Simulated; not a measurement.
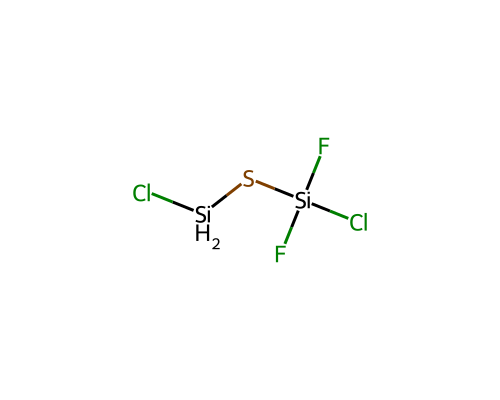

Figure made from data computed with an electronic-structure code.

A structural formula.

Q: Give its SMILES.

A: F[Si](F)(Cl)S[SiH2]Cl

Q: What is the molecular formula?

A: Cl2F2H2SSi2.

Q: An optimisation with PBE0-D4/def2-TZVP gave a structure of which point group?

A: C1. Other conformers may differ.

The PBE0-D4/def2-TZVP relaxation behind this (9 atoms in its input) needed 61 s of wall time on one NVIDIA H100 GPU, with 2 threads of AMD EPYC 7R13. The host and GPU were shared, and the program was a development build.
